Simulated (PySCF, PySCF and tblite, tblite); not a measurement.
# C₃H₁₀NPSi₂: a scan of pyramidal angle, part 3 of 3

PySCF and tblite. Atoms count from 0.

## Step 12: Shieldings, coordinate held at 22: PBE0/pcSseg-1 in chloroform

What the job is given:

```
{"job": {"kind": "nmr", "xc": "PBE0", "basis": "pcSseg-1", "solvent": "chloroform", "every": 1, "pop": false}, "charge": 0, "multiplicity": 1}
C     -2.463581    -1.192927    -0.220332
Si    -0.929428    -1.122134     0.896591
Si     0.593519     0.459833     0.059358
C      1.549993    -0.079162    -1.500937
P      2.179883     1.406666     1.285435
C     -0.330031     2.033713    -0.379357
N     -0.957138     2.964316    -0.609534
H     -2.216000    -1.534461    -1.221726
H     -2.926307    -0.214228    -0.314378
H     -3.209499    -1.872458     0.181004
H     -0.310372    -2.457227     0.946701
H     -1.347457    -0.796219     2.267788
H      2.188026     0.722315    -1.863687
H      0.877819    -0.367743    -2.304014
H      2.184681    -0.932571    -1.277568
H      1.917344     2.350297     2.228587
H      3.205366     0.672178     1.794812
```

The program printed:

```text
coarse grid: 15392 points
cycle   1  E = -1094.6750548906  dE =  3.643e-01  |g| = 5.221e-01  |ddm| = 3.730e+00
cycle   2  E = -1094.5909492561  dE =  8.411e-02  |g| = 7.963e-01  |ddm| = 1.006e+00
cycle   3  E = -1094.7369913847  dE = -1.460e-01  |g| = 1.966e-01  |ddm| = 6.264e-01
cycle   4  E = -1094.7452947103  dE = -8.303e-03  |g| = 3.570e-02  |ddm| = 1.340e-01
cycle   5  E = -1094.7455773709  dE = -2.827e-04  |g| = 8.459e-03  |ddm| = 3.365e-02
cycle   6  E = -1094.7455973913  dE = -2.002e-05  |g| = 1.627e-03  |ddm| = 1.136e-02
cycle   7  E = -1094.7455979580  dE = -5.667e-07  |g| = 3.506e-04  |ddm| = 2.754e-03
final grid: 134120 points
cycle   8  E = -1094.7847396681  dE = -2.471e-05  |g| = 6.920e-03  |ddm| = 2.401e-02
cycle   9  E = -1094.7847346286  dE =  5.039e-06  |g| = 8.166e-03  |ddm| = 1.315e-02
cycle  10  E = -1094.7847517136  dE = -1.708e-05  |g| = 8.348e-04  |ddm| = 7.097e-03
cycle  11  E = -1094.7847518250  dE = -1.114e-07  |g| = 4.668e-04  |ddm| = 7.920e-04
cycle  12  E = -1094.7847518714  dE = -4.635e-08  |g| = 7.867e-05  |ddm| = 3.215e-04
cycle  13  E = -1094.7847518728  dE = -1.430e-09  |g| = 1.520e-05  |ddm| = 9.181e-05
cycle  14  E = -1094.7847518729  dE = -6.230e-11  |g| = 2.989e-06  |ddm| = 2.275e-05
converged SCF energy = -1094.7847518729

GIAO shielding tensors (ppm)
atom      isotropic    diamagn.    paramagn.     s11        s22        s33       span
  0 C      196.383     253.535     -57.151    192.498    197.045    199.607      7.110
  1 Si     417.173     880.651    -463.478    389.108    407.062    455.348     66.240
  2 Si     391.726     879.564    -487.838    342.208    393.707    439.263     97.055
  3 C      183.538     253.971     -70.433    170.390    186.303    193.921     23.531
  4 P      587.468     968.976    -381.508    468.603    604.606    689.193    220.590
  5 C       57.820     264.725    -206.905    -59.053    -57.814    290.325    349.379
  6 N      -80.870     340.520    -421.390   -270.315   -260.505    288.212    558.526
  7 H       31.446      31.465      -0.019     26.558     29.410     38.371     11.813
  8 H       31.226      31.679      -0.453     26.173     29.703     37.802     11.629
  9 H       31.186      27.890       3.296     25.962     27.659     39.938     13.975
 10 H       27.728      29.939      -2.211     24.570     26.062     32.553      7.984
 11 H       27.653      29.790      -2.136     24.000     26.240     32.720      8.720
 12 H       30.669      29.331       1.338     26.085     28.395     37.526     11.441
 13 H       30.768      31.393      -0.626     25.742     28.486     38.074     12.332
 14 H       31.061      30.745       0.315     27.232     28.218     37.732     10.500
 15 H       29.402      30.000      -0.599     23.442     26.095     38.668     15.225
 16 H       29.709      30.126      -0.418     23.708     26.549     38.868     15.160
```

Wall time 43 s (1 thread of Arm Neoverse N1, shared host); peak memory 0.92 GiB.

This run: HOMO -6.28 eV, LUMO -0.84 eV; dipole 5.03 D.

## Step 13: Shieldings, coordinate held at 52.6: PBE0/pcSseg-1 in chloroform

What the job is given:

```
{"job": {"kind": "nmr", "xc": "PBE0", "basis": "pcSseg-1", "solvent": "chloroform", "every": 1, "pop": false}, "charge": 0, "multiplicity": 1}
C     -2.338894    -1.142569    -0.118563
Si    -0.789956    -0.998293     0.966031
Si     0.682351     0.561450     0.003386
C      1.546769    -0.027062    -1.598169
P      2.293705     1.478115     1.293786
C     -0.328610     2.051356    -0.533961
N     -0.997527     2.931235    -0.838429
H     -2.095637    -1.518973    -1.108224
H     -2.817850    -0.175303    -0.243678
H     -3.065925    -1.819302     0.320298
H     -0.147786    -2.318446     1.072734
H     -1.187431    -0.606084     2.326021
H      2.187657     0.749736    -2.008275
H      0.824123    -0.299158    -2.362029
H      2.167452    -0.897603    -1.401753
H      1.435675     1.792208     2.334214
H      2.644301     0.269260     1.873282
```

The program printed:

```text
coarse grid: 15392 points
cycle   1  E = -1094.7046032341  dE =  2.957e-01  |g| = 5.175e-01  |ddm| = 3.689e+00
cycle   2  E = -1094.6216378959  dE =  8.297e-02  |g| = 7.885e-01  |ddm| = 9.753e-01
cycle   3  E = -1094.7649811323  dE = -1.433e-01  |g| = 1.911e-01  |ddm| = 6.114e-01
cycle   4  E = -1094.7728258197  dE = -7.845e-03  |g| = 3.537e-02  |ddm| = 1.300e-01
cycle   5  E = -1094.7731069025  dE = -2.811e-04  |g| = 7.773e-03  |ddm| = 3.337e-02
cycle   6  E = -1094.7731236439  dE = -1.674e-05  |g| = 1.423e-03  |ddm| = 1.024e-02
cycle   7  E = -1094.7731240938  dE = -4.499e-07  |g| = 3.236e-04  |ddm| = 2.306e-03
final grid: 134120 points
cycle   8  E = -1094.8123678417  dE = -2.491e-05  |g| = 7.026e-03  |ddm| = 2.452e-02
cycle   9  E = -1094.8123626906  dE =  5.151e-06  |g| = 8.291e-03  |ddm| = 1.322e-02
cycle  10  E = -1094.8123802974  dE = -1.761e-05  |g| = 8.337e-04  |ddm| = 7.144e-03
cycle  11  E = -1094.8123804100  dE = -1.126e-07  |g| = 4.593e-04  |ddm| = 7.937e-04
cycle  12  E = -1094.8123804547  dE = -4.471e-08  |g| = 7.994e-05  |ddm| = 3.077e-04
cycle  13  E = -1094.8123804562  dE = -1.478e-09  |g| = 1.500e-05  |ddm| = 8.813e-05
cycle  14  E = -1094.8123804563  dE = -5.889e-11  |g| = 3.010e-06  |ddm| = 2.327e-05
converged SCF energy = -1094.8123804563

GIAO shielding tensors (ppm)
atom      isotropic    diamagn.    paramagn.     s11        s22        s33       span
  0 C      196.689     254.063     -57.373    192.534    197.477    200.057      7.523
  1 Si     415.773     881.384    -465.612    388.441    404.007    454.870     66.429
  2 Si     389.654     881.379    -491.725    363.039    397.254    408.669     45.630
  3 C      187.489     253.793     -66.304    182.640    186.434    193.393     10.753
  4 P      605.494     967.338    -361.844    543.176    610.543    662.762    119.586
  5 C       55.454     264.864    -209.409    -63.162    -61.099    290.624    353.786
  6 N      -80.328     340.915    -421.243   -266.976   -261.269    287.262    554.238
  7 H       31.393      31.911      -0.518     26.431     29.485     38.263     11.832
  8 H       31.190      32.083      -0.893     26.018     29.725     37.826     11.808
  9 H       31.169      28.407       2.762     25.896     27.612     39.999     14.103
 10 H       27.723      30.339      -2.616     24.372     26.104     32.695      8.323
 11 H       27.663      30.300      -2.637     23.936     26.391     32.661      8.725
 12 H       30.839      29.309       1.530     26.013     28.469     38.033     12.020
 13 H       30.884      31.705      -0.821     25.795     28.770     38.088     12.294
 14 H       31.331      30.995       0.336     27.153     28.283     38.556     11.402
 15 H       30.121      30.373      -0.252     24.797     27.330     38.236     13.438
 16 H       30.443      30.585      -0.143     25.237     27.678     38.414     13.177
```

Run time: 43 s. Hardware: 1 thread of Arm Neoverse N1, shared host; peak memory 0.92 GiB.

Key values: HOMO -7.43 eV, LUMO -0.65 eV; dipole 5.15 D.

## Step 14: The scan in numbers

What the job is given:

```
{"job": {"smiles": "C[SiH2][Si](C)(P)C#N", "charge": 0, "mult": 1, "motion": "pyramidal angle", "what": "phosphorus", "atoms": [4], "drives": [{"terms": [["t", [16, 2, 15, 4], 0.3333333333333333], ["t", [2, 15, 16, 4], 0.3333333333333333], ["t", [15, 16, 2, 4], 0.3333333333333333]], "values": [-1.3, -1, -0.7, -0.35, 0, 0.35, 0.7, 1, 1.3], "scaled": true}], "study": "scan", "seed": 610, "jobs": [{"kind": "nmr", "xc": "PBE0", "basis": "pcSseg-1", "solvent": "chloroform", "every": 1}], "xc": "PBE0", "basis": "pcSseg-1", "kind": "scan"}, "charge": 0, "multiplicity": 1}
C     -2.342438    -1.144620    -0.118621
Si    -0.792623    -1.000073     0.966105
Si     0.680947     0.557689     0.004374
C      1.546281    -0.029113    -1.597019
P      2.293490     1.478174     1.290929
C     -0.330198     2.048525    -0.531329
N     -0.997795     2.931767    -0.829048
H     -2.097905    -1.518212    -1.109176
H     -2.823614    -0.178414    -0.243756
H     -3.070005    -1.822829     0.317420
H     -0.150739    -2.320325     1.075019
H     -1.183149    -0.605070     2.327342
H      2.187146     0.748066    -2.006411
H      0.823360    -0.301158    -2.360481
H      2.167364    -0.899576    -1.402064
H      1.436635     1.794696     2.331374
H      2.646244     0.272502     1.875431
```

The program printed:

```text
coordinate    xTB      DFT (kcal/mol)
   -60.40    5.795    5.045
   -52.50    1.767    2.374
   -40.60    6.686    6.837
   -21.80   19.780   20.038
     0.30   26.203   26.150
    22.00   18.361   17.533
    40.70    5.100    4.212
    52.60    0.000    0.000
    60.40    4.711    4.665
```

Shieldings (ppm) of atoms that vary much, hydrogens weighed ten times:

```tsv
coordinate (°)	DFT energy (kcal/mol)	P4	H16	Si2	H15	Si1
-60.4	5.04	643.3	31.28	382.6	30.56	419.0
-52.5	2.37	599.5	30.22	393.8	29.69	417.3
-40.6	6.84	581.4	29.77	397.4	29.35	414.6
-21.8	20.04	618.1	29.94	394.2	29.64	410.5
0.3	26.15	639.1	30.34	392.3	29.90	413.0
22.0	17.53	587.5	29.71	391.7	29.40	417.2
40.7	4.21	569.3	29.73	394.1	29.48	417.6
52.6	0.00	605.5	30.44	389.7	30.12	415.8
60.4	4.67	664.5	31.28	381.9	30.77	414.5
```

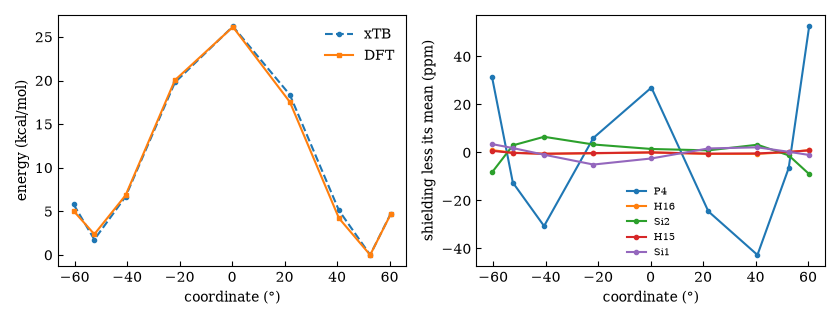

Energy and shieldings along the coordinate.

## Step 15: Summary of results

This closing draws on all 3 parts.

| quantity | value |
| --- | --- |
| energy range along the scan | DFT 26.15, xTB 26.20 kcal/mol |
| range of σ(P4) | 569.3 to 664.5 ppm |

In words: The DFT energy changes by 26.15 kcal/mol over the points computed, against kT of 0.59 kcal/mol at 298 K.
